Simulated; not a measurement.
# CH7BO3: the cost of one run

Program: an electronic-structure code. Level of theory: RHF/6-31G*. These are calculated values, not measurements.

## 1. The starting structure

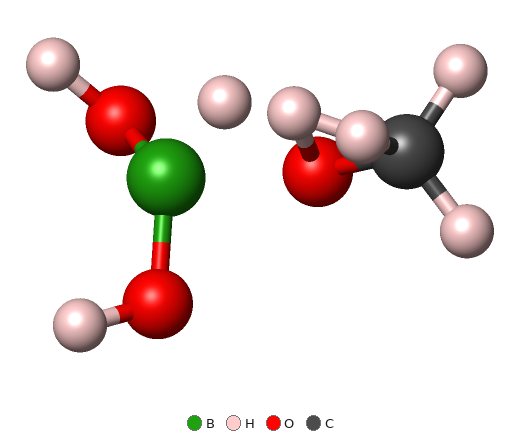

The starting structure, seen from a chosen angle (boron green, hydrogen pink, oxygen red, carbon dark grey).

Structure file:

```xyz
12

B     0.0000    0.0000    0.0000
H     0.0000    0.0000    1.5400
O     1.2211    0.0000   -0.7050
H     1.5209   -0.9519   -0.8599
O    -1.2211    0.0000   -0.7050
H    -1.7308   -0.8467   -0.4965
O     0.0766    1.6210    0.5392
C     0.5817    2.0371    1.7994
H     0.8819    1.1469    2.3906
H     1.4635    2.6937    1.6467
H    -0.2049    2.5965    2.3475
H     0.0407    0.8604    1.5370
```

## 2. A restrained relaxation towards end A

Springs on the bonds that form and break draw the guess towards this end; the thresholds are loose.

Input file input.yaml:

```yaml
crystal:
  periodic: [false, false, false]
  atoms:
    - { symbol: B, position_ang: [0.0, 0.0, 0.0] }
    - { symbol: H, position_ang: [0.0, 0.0, 1.54] }
    - { symbol: O, position_ang: [1.2211, 0.0, -0.705] }
    - { symbol: H, position_ang: [1.5209, -0.9519, -0.8599] }
    - { symbol: O, position_ang: [-1.2211, 0.0, -0.705] }
    - { symbol: H, position_ang: [-1.7308, -0.8467, -0.4965] }
    - { symbol: O, position_ang: [0.0766, 1.621, 0.5392] }
    - { symbol: C, position_ang: [0.5817, 2.0371, 1.7994] }
    - { symbol: H, position_ang: [0.8819, 1.1469, 2.3906] }
    - { symbol: H, position_ang: [1.4635, 2.6937, 1.6467] }
    - { symbol: H, position_ang: [-0.2049, 2.5965, 2.3475] }
    - { symbol: H, position_ang: [0.0407, 0.8604, 1.537] }
basis:
  gaussian: { orbitals: "6-31G*" }
hamiltonian:
  xc: hf
relax:
  f_tol: 0.15
  max_steps: 25
  restrain:
    - { distance: [0, 6], at: 2.61, k: 30.0 }
    - { distance: [11, 1], at: 1.86, k: 30.0 }
    - { distance: [0, 1], at: 1.19, k: 30.0 }
    - { distance: [11, 6], at: 1.01, k: 30.0 }
output:
  orbitals: {}
```

Run with:

```
$ dft run input.yaml --threads 1 --pin off --max-ram 2048MiB --backend cpu --events-out ev --progress --plain --runs-dir out
```

Q: Estimate wall time and peak memory on 1 thread of Arm Neoverse V1, shared host.

About 38 s, with a peak of 0.16 GiB.
